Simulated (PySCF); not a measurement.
# C₆H₆N₆Ni (+3): ligand-field states

Aim: compute the ligand-field states of C₆H₆N₆Ni (+3).

Programs: PySCF 2.14.0, with routines of our own; each step states its level. All values are computed. Atoms count from 0.

## 1. The system as given

19 atoms, charge 3, states of the metal's open shell are computed; geometry from: model geometry, bond lengths from ionic radii.

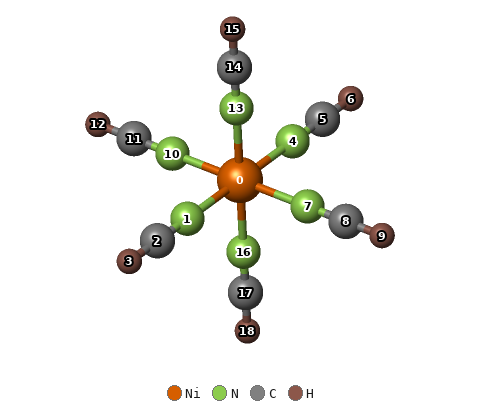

The starting geometry (nickel orange, nitrogen green, carbon grey, hydrogen brown); sticks join atoms by distance alone.

## 2. Ligand-field states: state-averaged CASSCF

The job: settings as JSON, then the geometry in Å.

```
{"job": {"kind": "lf", "basis": {"metal": "x2c-TZVPall", "ligand": "x2c-SVPall"}, "nevpt": true}, "charge": 3, "metal": "Ni", "open_shell": "d7"}
Ni     0.000000     0.000000     0.000000
N      0.000000     0.000000     2.020000
C      0.000000     0.000000     3.170000
H      0.000000     0.000000     4.250000
N      0.000000     0.000000    -2.020000
C      0.000000     0.000000    -3.170000
H      0.000000     0.000000    -4.250000
N      2.020000     0.000000     0.000000
C      3.170000     0.000000     0.000000
H      4.250000     0.000000     0.000000
N     -2.020000     0.000000     0.000000
C     -3.170000     0.000000     0.000000
H     -4.250000     0.000000     0.000000
N      0.000000     2.020000     0.000000
C      0.000000     3.170000     0.000000
H      0.000000     4.250000     0.000000
N     -0.000000    -2.020000     0.000000
C     -0.000000    -3.170000     0.000000
H     -0.000000    -4.250000     0.000000
```

Level: state-averaged CASSCF of the metal d shell, SC-NEVPT2 on the averaged canonical orbitals, state-interaction spin-orbit coupling.

Run with:

```sh
OMP_NUM_THREADS=1 python lf_run.py task.json out
```

This one command runs all jobs of the session in turn.

The program printed:

```text
basis functions 246, electrons 109, active (7e, 5o)
stage 1: DIIS on the effective Fock matrix, level shift 0.30
cycle   1  E = -2073.5612764987  dE = -2.074e+03  max|g| = 7.902e-01
cycle   2  E = -2074.7237172800  dE = -1.162e+00  max|g| = 3.286e-01
cycle   3  E = -2074.4251353605  dE =  2.986e-01  max|g| = 5.277e-01
cycle   4  E = -2074.7884977391  dE = -3.634e-01  max|g| = 2.627e-01
cycle   5  E = -2075.0324885392  dE = -2.440e-01  max|g| = 8.385e-02
cycle   6  E = -2075.0271005872  dE =  5.388e-03  max|g| = 1.611e-01
cycle   7  E = -2074.8692164299  dE =  1.579e-01  max|g| = 1.788e-01
cycle   8  E = -2074.8230084910  dE =  4.621e-02  max|g| = 1.968e-01
cycle   9  E = -2074.7566408739  dE =  6.637e-02  max|g| = 2.230e-01
cycle  10  E = -2074.7088656718  dE =  4.778e-02  max|g| = 2.641e-01
cycle  11  E = -2073.0156991609  dE =  1.693e+00  max|g| = 1.348e+00
cycle  12  E = -2072.3915332487  dE =  6.242e-01  max|g| = 1.644e+00
cycle  13  E = -2074.1427031857  dE = -1.751e+00  max|g| = 6.241e-01
cycle  14  E = -2074.6673713722  dE = -5.247e-01  max|g| = 3.948e-01
cycle  15  E = -2074.9637238269  dE = -2.964e-01  max|g| = 1.957e-01
stage 2: quasi-Newton rotations from the point of smallest gradient
cycle  17  E = -2075.0840919892  dE = -5.160e-02  max|g| = 5.170e-02
cycle  18  E = -2075.0841603389  dE = -6.835e-05  max|g| = 7.459e-02
cycle  19  E = -2075.0899030626  dE = -5.743e-03  max|g| = 1.194e-02
cycle  20  E = -2075.0899578918  dE = -5.483e-05  max|g| = 4.321e-03
cycle  21  E = -2075.0899733816  dE = -1.549e-05  max|g| = 8.861e-04
cycle  22  E = -2075.0899751533  dE = -1.772e-06  max|g| = 4.348e-04
cycle  23  E = -2075.0899753644  dE = -2.111e-07  max|g| = 5.093e-05
cycle  24  E = -2075.0899753686  dE = -4.215e-09  max|g| = 9.068e-06
converged average energy = -2075.0899753686

 mult deg   label        CASSCF/cm-1   NEVPT2/cm-1
   4   3   4T1g                0.0           0.0
   2   2   2Eg             10866.4        1905.9
   4   3   4T2g             9960.5       15763.5
   2   3   2T2g            20222.3       18382.7
   2   3   2T1g            20543.9       18695.1
   2   3   2T1g            26549.7       23417.8
   4   3   4T1g            27435.6       29872.8
   4   1   4A2g            21846.8       33385.6
   2   3   2T2g            31698.5       33725.7
   2   1   2A1g            29932.2       34381.9
   2   3   2T1g            34646.0       38426.4
   2   2   2Eg             37393.3       40975.5
   2   3   2T2g            41400.5       45313.5
   2   3   2T2g            50651.8       47511.0
   2   3   2T1g            42806.8       48058.1
   2   2   2Eg             44672.2       52897.4
   2   1   2A2g            55140.7       55443.6
   2   3   2T1g            55023.1       58009.1
   2   2   2Eg             81419.0       77894.5
   2   3   2T2g            81493.3       79752.5

spin-orbit levels / cm-1
      0.00  x2  4T1g 1.00
    420.44  x4  4T1g 0.96 2Eg 0.03
    943.65  x4  4T1g 0.86 2Eg 0.14
   1336.44  x2  4T1g 1.00
   3123.35  x4  2Eg 0.82 4T1g 0.18
  16329.25  x4  4T2g 0.87 2T2g 0.11
  16387.50  x2  4T2g 0.98
  16458.56  x4  4T2g 0.98
  16783.64  x2  4T2g 0.95 2T2g 0.05
  19102.72  x4  2T1g 0.48 2T2g 0.41 4T2g 0.10
  19693.28  x2  2T2g 0.95 4T2g 0.05
  19713.81  x4  2T1g 0.50 2T2g 0.46 4T2g 0.04
  19959.64  x2  2T1g 0.98
  23933.68  x4  2T1g 0.97
  24574.18  x2  2T1g 0.98
  30359.04  x2  4T1g 0.99
  30384.37  x4  4T1g 1.00
  31068.13  x4  4T1g 0.97
  31320.60  x2  4T1g 0.99
  33843.88  x4  4A2g 0.68 2T2g 0.31
```

It took 37 s on 1 thread of AMD EPYC 7R43, shared host; peak memory 0.71 GiB.

In short:

```
             quantity     value
spin-orbit constant ζ  688 cm⁻¹
```

Powder susceptibility:

```
T (K)  χT (cm³ K/mol)  μ(eff)
    2           1.773    3.77
    5           1.797    3.79
   10           1.835    3.83
   20           1.912    3.91
   30           1.989    3.99
   50           2.144    4.14
   75           2.335    4.32
  100           2.520    4.49
  150           2.833    4.76
  200           3.047    4.94
  250           3.174    5.04
  300           3.240    5.09
```

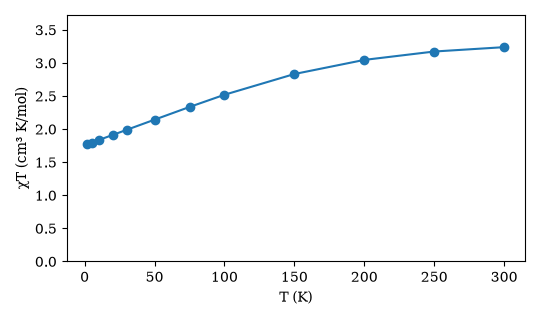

χT against temperature.

## 3. Ligand-field states: state-averaged CASSCF (bond length × 0.92)

The job: settings as JSON, then the geometry in Å.

```
{"job": {"kind": "lf", "basis": {"metal": "x2c-TZVPall", "ligand": "x2c-SVPall"}, "nevpt": true, "reuse": true}, "charge": 3, "metal": "Ni", "open_shell": "d7"}
Ni     0.000000     0.000000     0.000000
N      0.000000     0.000000     1.858400
C      0.000000     0.000000     3.008400
H      0.000000     0.000000     4.088400
N      0.000000     0.000000    -1.858400
C      0.000000     0.000000    -3.008400
H      0.000000     0.000000    -4.088400
N      1.858400     0.000000     0.000000
C      3.008400     0.000000     0.000000
H      4.088400     0.000000     0.000000
N     -1.858400     0.000000     0.000000
C     -3.008400     0.000000     0.000000
H     -4.088400     0.000000     0.000000
N      0.000000     1.858400     0.000000
C      0.000000     3.008400     0.000000
H      0.000000     4.088400     0.000000
N     -0.000000    -1.858400     0.000000
C     -0.000000    -3.008400     0.000000
H     -0.000000    -4.088400     0.000000
```

With the program's defaults for keys left out, this is: state-averaged CASSCF of the metal d shell, SC-NEVPT2 on the averaged canonical orbitals, state-interaction spin-orbit coupling.

The program printed:

```text
basis functions 246, electrons 109, active (7e, 5o)
start from the orbitals of the previous structure
stage 1: DIIS on the effective Fock matrix, level shift 0.30
cycle   1  E = -2064.7671536288  dE = -2.065e+03  max|g| = 1.310e+01
cycle   2  E = -2074.1239579365  dE = -9.357e+00  max|g| = 9.727e-01
cycle   3  E = -2074.8846070569  dE = -7.606e-01  max|g| = 3.654e-01
cycle   4  E = -2074.3835062973  dE =  5.011e-01  max|g| = 5.453e-01
cycle   5  E = -2074.6020778462  dE = -2.186e-01  max|g| = 3.243e-01
cycle   6  E = -2074.9247742780  dE = -3.227e-01  max|g| = 2.127e-01
cycle   7  E = -2074.9183233041  dE =  6.451e-03  max|g| = 1.493e-01
cycle   8  E = -2074.9324802585  dE = -1.416e-02  max|g| = 1.131e-01
cycle   9  E = -2074.9749435874  dE = -4.246e-02  max|g| = 1.197e-01
cycle  10  E = -2074.9589929630  dE =  1.595e-02  max|g| = 1.304e-01
cycle  11  E = -2074.9795612107  dE = -2.057e-02  max|g| = 8.333e-02
cycle  12  E = -2074.9668703889  dE =  1.269e-02  max|g| = 7.323e-02
cycle  13  E = -2074.9330896611  dE =  3.378e-02  max|g| = 1.371e-01
cycle  14  E = -2074.9145164699  dE =  1.857e-02  max|g| = 1.686e-01
cycle  15  E = -2074.8778374700  dE =  3.668e-02  max|g| = 2.108e-01
stage 2: quasi-Newton rotations from the point of smallest gradient
cycle  17  E = -2074.9899847611  dE = -2.311e-02  max|g| = 4.384e-02
cycle  19  E = -2074.9919235172  dE = -1.939e-03  max|g| = 1.906e-02
cycle  20  E = -2074.9925843438  dE = -6.608e-04  max|g| = 3.171e-03
cycle  21  E = -2074.9926043115  dE = -1.997e-05  max|g| = 1.454e-03
cycle  22  E = -2074.9926078287  dE = -3.517e-06  max|g| = 8.960e-04
cycle  23  E = -2074.9926086916  dE = -8.628e-07  max|g| = 2.068e-04
cycle  24  E = -2074.9926087155  dE = -2.395e-08  max|g| = 1.331e-05
cycle  25  E = -2074.9926087165  dE = -9.391e-10  max|g| = 4.836e-06
converged average energy = -2074.9926087165

 mult deg   label        CASSCF/cm-1   NEVPT2/cm-1
   2   2   2Eg                 0.0           0.0
   4   3   4T1g            -2911.9        8197.7
   2   3   2T2g            16399.7       25259.7
   2   3   2T1g            16361.5       25553.6
   2   3   2T1g            22981.6       30629.5
   4   3   4T2g            13805.9       32468.7
   4   3   4T1g            30013.3       45383.8
   2   3   2T2g            32539.4       46036.9
   2   1   2A1g            33022.1       50319.5
   2   3   2T1g            37464.8       54038.6
   2   2   2Eg             40279.7       56460.0
   2   3   2T2g            44651.3       58616.3
   4   1   4A2g            32952.1       58723.5
   2   3   2T2g            49643.7       60283.8
   2   3   2T1g            46952.2       62658.8
   2   1   2A2g            57200.6       70133.0
   2   2   2Eg             53606.7       75492.2
   2   3   2T1g            61898.5       81890.4
   2   2   2Eg             83273.0       93177.2
   2   3   2T2g            86631.1      100368.4

spin-orbit levels / cm-1
      0.00  x4  2Eg 0.99
   7518.04  x2  4T1g 1.00
   7977.70  x4  4T1g 1.00
   8767.00  x2  4T1g 1.00
   8818.29  x4  4T1g 0.99
  24905.06  x4  2T2g 0.73 2T1g 0.25
  25557.01  x2  2T2g 0.99
  25692.16  x4  2T1g 0.74 2T2g 0.25
  25945.85  x2  2T1g 0.99
  30511.01  x4  2T1g 0.98
  31065.92  x2  2T1g 0.98
  32444.81  x4  4T2g 0.99
  32468.53  x2  4T2g 0.98
  32812.14  x4  4T2g 0.98
  32924.95  x2  4T2g 0.99
  45000.97  x2  4T1g 0.84 2T2g 0.16
  45124.27  x4  4T1g 0.93 2T2g 0.07
  45704.12  x4  4T1g 0.94 2T2g 0.05
  46006.53  x2  4T1g 0.99
  46224.22  x2  2T2g 0.84 4T1g 0.16
```

Run time: 33 s. Hardware: 1 thread of AMD EPYC 7R43, shared host; peak memory 0.66 GiB.

Key values:

```
             quantity     value
spin-orbit constant ζ  675 cm⁻¹
```

Powder susceptibility:

```
T (K)  χT (cm³ K/mol)  μ(eff)
    2           0.411    1.81
   20           0.413    1.82
  100           0.420    1.83
  300           0.438    1.87
```

## 4. Ligand-field states: state-averaged CASSCF (bond length × 0.95)

The job: settings as JSON, then the geometry in Å.

```
{"job": {"kind": "lf", "basis": {"metal": "x2c-TZVPall", "ligand": "x2c-SVPall"}, "nevpt": true, "reuse": true}, "charge": 3, "metal": "Ni", "open_shell": "d7"}
Ni     0.000000     0.000000     0.000000
N      0.000000     0.000000     1.919000
C      0.000000     0.000000     3.069000
H      0.000000     0.000000     4.149000
N      0.000000     0.000000    -1.919000
C      0.000000     0.000000    -3.069000
H      0.000000     0.000000    -4.149000
N      1.919000     0.000000     0.000000
C      3.069000     0.000000     0.000000
H      4.149000     0.000000     0.000000
N     -1.919000     0.000000     0.000000
C     -3.069000     0.000000     0.000000
H     -4.149000     0.000000     0.000000
N      0.000000     1.919000     0.000000
C      0.000000     3.069000     0.000000
H      0.000000     4.149000     0.000000
N     -0.000000    -1.919000     0.000000
C     -0.000000    -3.069000     0.000000
H     -0.000000    -4.149000     0.000000
```

Level: state-averaged CASSCF of the metal d shell, SC-NEVPT2 on the averaged canonical orbitals, state-interaction spin-orbit coupling.

The program printed:

```text
basis functions 246, electrons 109, active (7e, 5o)
start from the orbitals of the previous structure
stage 1: DIIS on the effective Fock matrix, level shift 0.30
cycle   1  E = -2072.5804390635  dE = -2.073e+03  max|g| = 7.342e+00
cycle   2  E = -2074.9541138061  dE = -2.374e+00  max|g| = 5.241e-01
cycle   3  E = -2075.0232242010  dE = -6.911e-02  max|g| = 1.659e-01
cycle   4  E = -2074.7995395838  dE =  2.237e-01  max|g| = 2.859e-01
cycle   5  E = -2074.6918408948  dE =  1.077e-01  max|g| = 3.422e-01
cycle   6  E = -2074.4948695848  dE =  1.970e-01  max|g| = 4.216e-01
cycle   7  E = -2074.2710429641  dE =  2.238e-01  max|g| = 5.751e-01
cycle   8  E = -2073.1327909191  dE =  1.138e+00  max|g| = 1.377e+00
cycle   9  E = -2074.1806017238  dE = -1.048e+00  max|g| = 7.193e-01
cycle  10  E = -2074.6622772957  dE = -4.817e-01  max|g| = 3.568e-01
cycle  11  E = -2074.8057190647  dE = -1.434e-01  max|g| = 2.553e-01
cycle  12  E = -2074.8452451561  dE = -3.953e-02  max|g| = 2.022e-01
cycle  13  E = -2074.9129566050  dE = -6.771e-02  max|g| = 1.794e-01
cycle  14  E = -2074.9865941387  dE = -7.364e-02  max|g| = 1.220e-01
cycle  15  E = -2075.0340676492  dE = -4.747e-02  max|g| = 1.128e-01
stage 2: quasi-Newton rotations from the point of smallest gradient
cycle  17  E = -2075.0341784111  dE = -1.108e-04  max|g| = 1.492e-01
cycle  18  E = -2075.0455904588  dE = -1.141e-02  max|g| = 6.303e-03
cycle  19  E = -2075.0456216825  dE = -3.122e-05  max|g| = 2.443e-03
cycle  20  E = -2075.0456320627  dE = -1.038e-05  max|g| = 8.994e-04
cycle  21  E = -2075.0456333841  dE = -1.321e-06  max|g| = 2.433e-04
cycle  22  E = -2075.0456334594  dE = -7.537e-08  max|g| = 2.442e-05
cycle  23  E = -2075.0456334610  dE = -1.527e-09  max|g| = 5.140e-06
converged average energy = -2075.0456334610

 mult deg   label        CASSCF/cm-1   NEVPT2/cm-1
   2   2   2Eg                 0.0           0.0
   4   3   4T1g            -6403.2        3817.6
   2   3   2T2g            13316.5       21424.5
   2   3   2T1g            13415.7       21726.4
   4   3   4T2g             7318.6       24358.8
   2   3   2T1g            19806.2       26704.3
   4   3   4T1g            24044.7       37761.9
   2   3   2T2g            27434.6       40139.8
   2   1   2A1g            26866.8       42545.7
   2   3   2T1g            31417.5       46400.8
   4   1   4A2g            23286.1       46860.5
   2   2   2Eg             34224.9       48864.0
   2   3   2T2g            38687.9       52761.3
   2   3   2T2g            45107.2       53007.0
   2   3   2T1g            40614.3       55648.3
   2   1   2A2g            51487.1       62895.5
   2   2   2Eg             44924.6       64993.9
   2   3   2T1g            53706.3       70410.4
   2   2   2Eg             77565.0       85521.2
   2   3   2T2g            79338.4       90326.4

spin-orbit levels / cm-1
      0.00  x4  2Eg 0.96 4T1g 0.04
   3205.49  x2  4T1g 1.00
   3687.07  x4  4T1g 0.99
   4492.26  x2  4T1g 1.00
   4616.00  x4  4T1g 0.96 2Eg 0.03
  21007.33  x4  2T2g 0.72 2T1g 0.21 4T2g 0.06
  21772.76  x2  2T2g 0.96 4T2g 0.04
  21920.34  x4  2T1g 0.78 2T2g 0.20
  22158.64  x2  2T1g 0.95 4T2g 0.04
  24443.00  x4  4T2g 0.98
  24496.88  x2  4T2g 0.96 2T1g 0.04
  24933.41  x4  4T2g 0.92 2T2g 0.07
  24985.06  x2  4T2g 0.96 2T2g 0.04
  26667.94  x4  2T1g 0.97
  27247.05  x2  2T1g 0.99
  37586.34  x2  4T1g 0.97
  37632.64  x4  4T1g 0.99
  38233.14  x4  4T1g 0.98
  38508.27  x2  4T1g 0.99
  40287.00  x2  2T2g 0.97
```

Wall time 31 s (1 thread of AMD EPYC 7R43, shared host); peak memory 0.67 GiB.

Key values:

```
             quantity     value
spin-orbit constant ζ  681 cm⁻¹
```

Powder susceptibility:

```
T (K)  χT (cm³ K/mol)  μ(eff)
    2           0.433    1.86
   20           0.435    1.86
  100           0.445    1.89
  300           0.469    1.94
```

## 5. Ligand-field states: state-averaged CASSCF (bond length × 0.98)

The job: settings as JSON, then the geometry in Å.

```
{"job": {"kind": "lf", "basis": {"metal": "x2c-TZVPall", "ligand": "x2c-SVPall"}, "nevpt": true, "reuse": true}, "charge": 3, "metal": "Ni", "open_shell": "d7"}
Ni     0.000000     0.000000     0.000000
N      0.000000     0.000000     1.979600
C      0.000000     0.000000     3.129600
H      0.000000     0.000000     4.209600
N      0.000000     0.000000    -1.979600
C      0.000000     0.000000    -3.129600
H      0.000000     0.000000    -4.209600
N      1.979600     0.000000     0.000000
C      3.129600     0.000000     0.000000
H      4.209600     0.000000     0.000000
N     -1.979600     0.000000     0.000000
C     -3.129600     0.000000     0.000000
H     -4.209600     0.000000     0.000000
N      0.000000     1.979600     0.000000
C      0.000000     3.129600     0.000000
H      0.000000     4.209600     0.000000
N     -0.000000    -1.979600     0.000000
C     -0.000000    -3.129600     0.000000
H     -0.000000    -4.209600     0.000000
```

Method: state-averaged CASSCF of the metal d shell, SC-NEVPT2 on the averaged canonical orbitals, state-interaction spin-orbit coupling.

The program printed:

```text
basis functions 246, electrons 109, active (7e, 5o)
start from the orbitals of the previous structure
stage 1: DIIS on the effective Fock matrix, level shift 0.30
cycle   1  E = -2073.3037843040  dE = -2.073e+03  max|g| = 6.153e+00
cycle   2  E = -2075.0112062072  dE = -1.707e+00  max|g| = 4.526e-01
cycle   3  E = -2075.0128579110  dE = -1.652e-03  max|g| = 1.514e-01
cycle   4  E = -2074.7651741658  dE =  2.477e-01  max|g| = 3.349e-01
cycle   5  E = -2074.7832440575  dE = -1.807e-02  max|g| = 2.978e-01
cycle   6  E = -2074.6581766916  dE =  1.251e-01  max|g| = 3.397e-01
cycle   7  E = -2074.8261017258  dE = -1.679e-01  max|g| = 2.650e-01
cycle   8  E = -2074.7108620378  dE =  1.152e-01  max|g| = 3.624e-01
cycle   9  E = -2074.8468099699  dE = -1.359e-01  max|g| = 2.701e-01
cycle  10  E = -2074.8671590951  dE = -2.035e-02  max|g| = 2.708e-01
cycle  11  E = -2074.8819882251  dE = -1.483e-02  max|g| = 2.441e-01
cycle  12  E = -2074.8399222387  dE =  4.207e-02  max|g| = 2.166e-01
cycle  13  E = -2074.6457315793  dE =  1.942e-01  max|g| = 3.532e-01
cycle  14  E = -2074.2248166814  dE =  4.209e-01  max|g| = 4.912e-01
cycle  15  E = -2074.1061782101  dE =  1.186e-01  max|g| = 5.303e-01
stage 2: quasi-Newton rotations from the point of smallest gradient
cycle  17  E = -2075.0712864909  dE = -5.843e-02  max|g| = 1.125e-01
cycle  18  E = -2075.0766970423  dE = -5.411e-03  max|g| = 4.736e-02
cycle  19  E = -2075.0777776012  dE = -1.081e-03  max|g| = 1.721e-03
cycle  20  E = -2075.0777894329  dE = -1.183e-05  max|g| = 1.213e-03
cycle  21  E = -2075.0777924520  dE = -3.019e-06  max|g| = 3.491e-04
cycle  22  E = -2075.0777928636  dE = -4.115e-07  max|g| = 1.132e-04
cycle  23  E = -2075.0777928910  dE = -2.744e-08  max|g| = 2.339e-05
cycle  24  E = -2075.0777928919  dE = -8.790e-10  max|g| = 3.859e-06
converged average energy = -2075.0777928919

 mult deg   label        CASSCF/cm-1   NEVPT2/cm-1
   2   2   2Eg                 0.0           0.0
   4   3   4T1g            -9258.9         178.3
   4   3   4T2g             2047.2       17663.6
   2   3   2T2g            10788.2       18269.7
   2   3   2T1g            11021.6       18575.0
   2   3   2T1g            17177.9       23414.7
   4   3   4T1g            19239.6       31503.2
   2   3   2T2g            23208.3       34903.6
   2   1   2A1g            21866.2       36125.4
   4   1   4A2g            15407.0       37054.4
   2   3   2T1g            26516.6       40099.6
   2   2   2Eg             29295.7       42609.4
   2   3   2T2g            33520.2       46961.0
   2   3   2T2g            41672.0       48127.5
   2   3   2T1g            35156.5       49707.3
   2   2   2Eg             37806.0       56111.0
   2   1   2A2g            46859.3       56927.0
   2   3   2T1g            47452.7       61150.4
   2   2   2Eg             73041.7       79395.1
   2   3   2T2g            73675.0       82292.7

spin-orbit levels / cm-1
      0.00  x4  2Eg 0.59 4T1g 0.41
     50.64  x2  4T1g 1.00
    617.19  x4  4T1g 0.91 2Eg 0.08
   1369.14  x2  4T1g 1.00
   1911.48  x4  4T1g 0.67 2Eg 0.33
  17564.86  x4  4T2g 0.53 2T2g 0.40 2T1g 0.06
  18065.65  x2  4T2g 0.91 2T1g 0.09
  18160.39  x4  4T2g 0.93 2T1g 0.06
  18291.92  x2  4T2g 0.72 2T2g 0.28
  19191.18  x4  2T1g 0.75 4T2g 0.22
  19665.72  x2  2T2g 0.72 4T2g 0.28
  19705.02  x4  2T2g 0.55 4T2g 0.31 2T1g 0.13
  19772.15  x2  2T1g 0.91 4T2g 0.09
  23831.25  x4  2T1g 0.97
  24445.74  x2  2T1g 0.99
  31847.53  x2  4T1g 0.99
  31878.12  x4  4T1g 0.99
  32523.52  x4  4T1g 0.98
  32787.58  x2  4T1g 0.99
  35514.26  x2  2T2g 0.99
```

It took 31 s on 1 thread of AMD EPYC 7R43, shared host; peak memory 0.66 GiB.

Key values:

```
             quantity     value
spin-orbit constant ζ  686 cm⁻¹
```

Powder susceptibility:

```
T (K)  χT (cm³ K/mol)  μ(eff)
    2           0.701    2.37
   20           0.835    2.58
  100           1.297    3.22
  300           1.754    3.75
```

(Part 1 of 2 ends here.)
